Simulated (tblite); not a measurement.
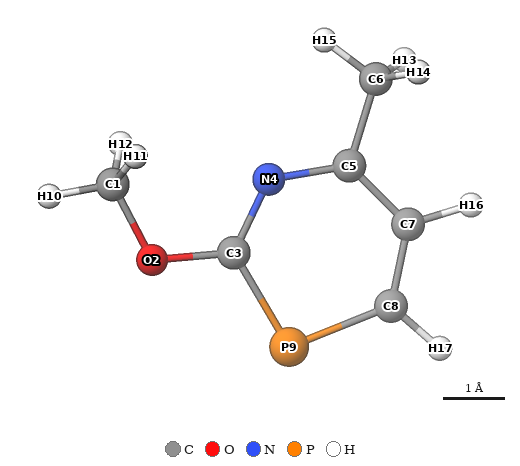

Fig. 1: The starting structure (ball-and-stick view, seen on its broad side; atoms are numbered from 1 in the order of the input).

# Geometry relaxation of C6H8NOP

C6H8NOP, SMILES COc1nc(C)ccp1, computed with GFN2-xTB geometry optimisation, gas phase (tblite 0.8.0).

## Input file
```
{"job": {"kind": "relax", "xc": "GFN2-xTB", "basis": "xTB"}, "charge": 0, "multiplicity": 1}
C      2.955200    -0.386100    -0.145000
O      2.400800     0.934700    -0.224000
C      1.035100     0.954200    -0.132500
N      0.349400    -0.203000    -0.014500
C     -1.006400    -0.292900     0.086800
C     -1.567100    -1.685000     0.217200
C     -1.906100     0.781200     0.045500
C     -1.509000     2.106600    -0.071900
P      0.241300     2.611200    -0.216900
H      4.031300    -0.300200    -0.209700
H      2.709400    -0.861600     0.812600
H      2.603700    -1.002300    -0.982700
H     -2.229900    -1.911000    -0.610900
H     -2.116900    -1.775500     1.153800
H     -0.760900    -2.418300     0.232400
H     -2.975300     0.567600     0.140100
H     -2.261500     2.892600    -0.090200
```

The first line tells a small driver script what to run in tblite; the rest is the geometry in Å.

Run on 1 CPU thread, shared host.

Run as:
```bash
OMP_NUM_THREADS=1 python <driver script> task.json out
```

## Output
```
step      E/eV     max force
  0    -718.42550    1.961
  1    -718.60272    1.209
  2    -718.69506    0.731
  3    -718.72566    0.556
  4    -718.77063    0.479
  5    -718.78572    0.441
  6    -718.80613    0.291
  7    -718.81328    0.262
  8    -718.81842    0.134
  9    -718.82070    0.116
 10    -718.82242    0.099
 11    -718.82364    0.083
 12    -718.82450    0.067
 13    -718.82511    0.051
 14    -718.82564    0.052
 15    -718.82605    0.039
 16    -718.82628    0.028
 17    -718.82638    0.019
 18    -718.82643    0.018
 19    -718.82648    0.022
 20    -718.82652    0.022
 21    -718.82657    0.017
 22    -718.82660    0.014
 23    -718.82664    0.014
 24    -718.82668    0.020
 25    -718.82673    0.023
 26    -718.82677    0.017
 27    -718.82679    0.011
 28    -718.82680    0.009
```

## Trajectory as extended XYZ (Å, eV, eV/Å), 6 of the 29 frames kept, from step=0 to step=28
```
17
Properties=species:S:1:pos:R:3:forces:R:3 step=0 energy=-718.42550
C     2.9552   -0.3861   -0.1450   -0.1220   0.2340  -0.0530
O     2.4008    0.9347   -0.2240   -1.3370  -0.8290   0.2220
C     1.0351    0.9542   -0.1325   -1.5060  -0.2240  -0.0130
N     0.3494   -0.2030   -0.0145   -0.3470   1.3490   0.0410
C    -1.0064   -0.2929    0.0868    1.1250   0.3350  -0.2830
C    -1.5671   -1.6850    0.2172    0.5220   0.0700   0.1970
C    -1.9061    0.7812    0.0455    0.3420   0.4230   0.0960
C    -1.5090    2.1066   -0.0719    1.8610  -0.2480  -0.1410
P     0.2413    2.6112   -0.2169   -1.0490  -1.6420   0.2200
H     4.0313   -0.3002   -0.2097    0.2290   0.2930  -0.0600
H     2.7094   -0.8616    0.8126   -0.1800   0.0910  -0.2260
H     2.6037   -1.0023   -0.9827   -0.1020   0.1060   0.2490
H    -2.2299   -1.9110   -0.6109   -0.1050   0.0360  -0.0450
H    -2.1169   -1.7755    1.1538   -0.0800   0.0420  -0.0760
H    -0.7609   -2.4183    0.2324   -0.0150   0.1130  -0.0560
H    -2.9753    0.5676    0.1401    0.4220  -0.0060  -0.0640
H    -2.2615    2.8926   -0.0902    0.3390  -0.1420  -0.0080
17
Properties=species:S:1:pos:R:3:forces:R:3 step=6 energy=-718.80613
C     2.9154   -0.3627   -0.1446   -0.0670  -0.0100   0.0040
O     2.2835    0.9098   -0.2078    0.0740  -0.0520  -0.0170
C     0.9375    0.9320   -0.1324    0.1310  -0.0110   0.0220
N     0.3153   -0.2110   -0.0058    0.1810   0.0970  -0.0360
C    -1.0035   -0.3060    0.0805    0.1150   0.0340   0.0170
C    -1.5444   -1.6836    0.2210   -0.0680  -0.1250   0.0150
C    -1.8612    0.7794    0.0524    0.0160   0.0760  -0.0340
C    -1.4125    2.0775   -0.0777    0.0350   0.0490   0.0070
P     0.2454    2.5672   -0.2137    0.1110  -0.2690   0.0000
H     3.9929   -0.2090   -0.2186   -0.1460   0.2010  -0.0010
H     2.6812   -0.8637    0.7975   -0.0460   0.0470   0.0150
H     2.5829   -1.0042   -0.9644   -0.0610   0.0610  -0.0140
H    -2.2181   -1.8922   -0.6013   -0.1130  -0.1290  -0.1510
H    -2.1119   -1.7572    1.1415   -0.0720  -0.1050   0.1640
H    -0.7368   -2.4059    0.2255    0.0370  -0.0520   0.0110
H    -2.9176    0.5788    0.1314   -0.1260   0.0700   0.0050
H    -2.1550    2.8626   -0.0934   -0.0020   0.1190  -0.0070
17
Properties=species:S:1:pos:R:3:forces:R:3 step=11 energy=-718.82364
C     2.9052   -0.3610   -0.1441    0.0270   0.0360  -0.0060
O     2.2854    0.9089   -0.2090   -0.0130   0.0190   0.0020
C     0.9447    0.9228   -0.1301   -0.0420  -0.0340   0.0000
N     0.3214   -0.2193   -0.0058   -0.0110  -0.0360   0.0100
C    -1.0001   -0.3097    0.0817   -0.0370  -0.0360   0.0030
C    -1.5515   -1.6928    0.2217   -0.0040  -0.0330   0.0050
C    -1.8559    0.7824    0.0502    0.0170  -0.0030   0.0000
C    -1.4020    2.0791   -0.0775    0.0670   0.0270  -0.0090
P     0.2621    2.5482   -0.2148   -0.0120   0.0820  -0.0050
H     3.9720   -0.1684   -0.2200    0.0480  -0.0340   0.0010
H     2.6691   -0.8573    0.8001    0.0030   0.0170  -0.0050
H     2.5691   -0.9966   -0.9665    0.0020   0.0160   0.0010
H    -2.2239   -1.9098   -0.6081    0.0130  -0.0360   0.0470
H    -2.1155   -1.7743    1.1508    0.0080  -0.0440  -0.0450
H    -0.7367   -2.4115    0.2269   -0.0410  -0.0080   0.0030
H    -2.9169    0.5949    0.1298   -0.0370   0.0240   0.0000
H    -2.1335    2.8765   -0.0952    0.0120   0.0420  -0.0030
17
Properties=species:S:1:pos:R:3:forces:R:3 step=17 energy=-718.82638
C     2.9084   -0.3538   -0.1450    0.0020  -0.0050   0.0010
O     2.2812    0.9121   -0.2087    0.0100  -0.0010   0.0000
C     0.9396    0.9189   -0.1298    0.0070  -0.0040   0.0020
N     0.3171   -0.2234   -0.0041   -0.0130   0.0050   0.0000
C    -1.0063   -0.3135    0.0826   -0.0150   0.0000   0.0000
C    -1.5549   -1.7003    0.2225   -0.0050   0.0040   0.0010
C    -1.8544    0.7859    0.0495   -0.0050  -0.0040   0.0020
C    -1.3946    2.0833   -0.0786   -0.0030  -0.0130   0.0010
P     0.2680    2.5508   -0.2157   -0.0120  -0.0060   0.0000
H     3.9775   -0.1681   -0.2202   -0.0050   0.0080  -0.0030
H     2.6699   -0.8499    0.7983    0.0140  -0.0010   0.0100
H     2.5692   -0.9888   -0.9664    0.0150  -0.0020  -0.0110
H    -2.2272   -1.9253   -0.6041    0.0020   0.0000   0.0040
H    -2.1191   -1.7908    1.1495   -0.0010  -0.0010  -0.0020
H    -0.7409   -2.4194    0.2278   -0.0010   0.0140  -0.0020
H    -2.9185    0.6084    0.1286    0.0030   0.0150  -0.0030
H    -2.1222    2.8859   -0.0962    0.0090  -0.0100   0.0000
17
Properties=species:S:1:pos:R:3:forces:R:3 step=22 energy=-718.82660
C     2.9099   -0.3542   -0.1450    0.0080   0.0020  -0.0010
O     2.2811    0.9110   -0.2083   -0.0080  -0.0060   0.0010
C     0.9393    0.9177   -0.1293   -0.0040  -0.0030  -0.0010
N     0.3146   -0.2233   -0.0038    0.0000  -0.0060   0.0020
C    -1.0092   -0.3138    0.0829    0.0020   0.0060   0.0010
C    -1.5566   -1.7005    0.2228    0.0000   0.0010  -0.0010
C    -1.8563    0.7856    0.0498   -0.0040   0.0090  -0.0020
C    -1.3939    2.0816   -0.0785   -0.0060   0.0090   0.0000
P     0.2677    2.5498   -0.2159    0.0100  -0.0070   0.0010
H     3.9782   -0.1658   -0.2210    0.0090   0.0110   0.0000
H     2.6747   -0.8496    0.7998    0.0050  -0.0070  -0.0100
H     2.5741   -0.9885   -0.9685    0.0030  -0.0050   0.0100
H    -2.2282   -1.9270   -0.6036   -0.0060   0.0010  -0.0050
H    -2.1206   -1.7926    1.1496   -0.0030   0.0010   0.0040
H    -0.7407   -2.4167    0.2274    0.0050  -0.0050   0.0020
H    -2.9210    0.6134    0.1279   -0.0020  -0.0050   0.0010
H    -2.1200    2.8849   -0.0962   -0.0090   0.0050   0.0000
17
Properties=species:S:1:pos:R:3:forces:R:3 step=28 energy=-718.82680
C     2.9144   -0.3539   -0.1455   -0.0010   0.0000   0.0000
O     2.2795    0.9083   -0.2077   -0.0030   0.0000   0.0000
C     0.9378    0.9141   -0.1287   -0.0030   0.0030   0.0010
N     0.3114   -0.2256   -0.0027    0.0060  -0.0010   0.0000
C    -1.0127   -0.3131    0.0834    0.0060  -0.0030  -0.0010
C    -1.5590   -1.7003    0.2229   -0.0040   0.0010   0.0010
C    -1.8587    0.7874    0.0497    0.0030  -0.0040   0.0000
C    -1.3949    2.0831   -0.0786    0.0000  -0.0010  -0.0010
P     0.2683    2.5471   -0.2157   -0.0020   0.0040   0.0000
H     3.9817   -0.1587   -0.2219   -0.0020   0.0010  -0.0010
H     2.6823   -0.8524    0.7983    0.0050   0.0010   0.0030
H     2.5811   -0.9908   -0.9679    0.0050   0.0010  -0.0040
H    -2.2303   -1.9276   -0.6037   -0.0020   0.0000   0.0000
H    -2.1225   -1.7936    1.1499   -0.0030   0.0000   0.0010
H    -0.7408   -2.4146    0.2274   -0.0090  -0.0010   0.0000
H    -2.9237    0.6161    0.1275    0.0000  -0.0050   0.0000
H    -2.1208    2.8866   -0.0967    0.0030   0.0050  -0.0010
```

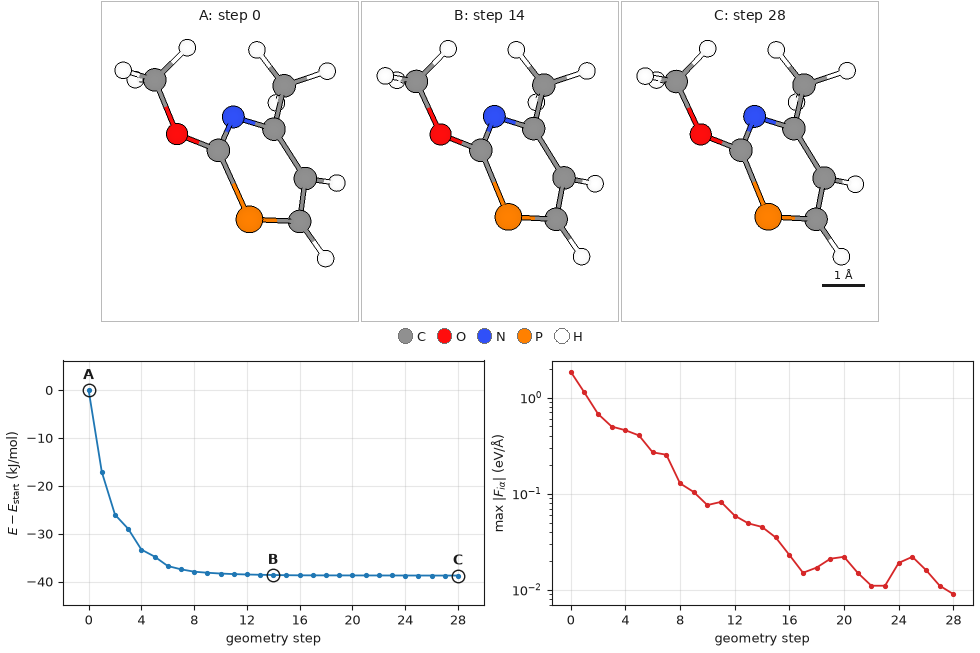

Fig. 2: Frames of the relaxation (ball-and-stick view, seen at a tilt) above the curves, on which the letters mark them (steps are counted from 0).

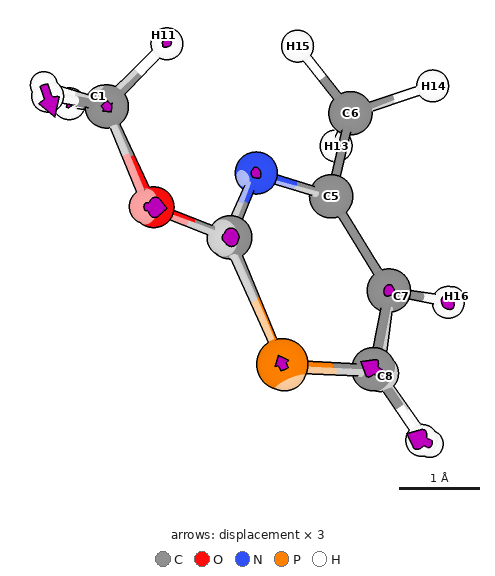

Fig. 3: Start (faint) and end (solid) with the displacements as pink arrows, magnified 3 times (ball-and-stick view, seen at a tilt). The two geometries are laid on each other by the best rigid fit. Over 28 geometry steps the energy falls by 38.7 kJ/mol. The largest force component goes from 1.9 to 0.009 eV/Å. H10 moves most after the best rigid fit: 0.15 Å. By element the largest moves are H 0.15 Å, O 0.13 Å, C 0.12 Å, P 0.07 Å, N 0.05 Å. Among the contacts that change: C8–P9 1.827 → 1.732 Å, C3–P9 1.839 → 1.767 Å, C3–N4 1.350 → 1.307 Å, N4–C5 1.363 → 1.330 Å. Among the angles that change: N4–C3–P9 123.8° → 129.0°, O2–C3–P9 116.1° → 112.3°, C1–O2–C3 113.3° → 116.7°. (Atoms are counted from 1 in the order of the input.)

## Summary

```json
{"quantity": "outcome", "value": "converged"}
{"quantity": "total energy", "value": "−718.8268 eV"}
{"quantity": "peak memory", "value": "0.18 GiB"}
```

The GFN2-xTB geometry optimisation behind this (17 atoms in its input) took 0.2 s (wall time) on one thread of Arm Neoverse V1. The machine was shared, so the time is rough.
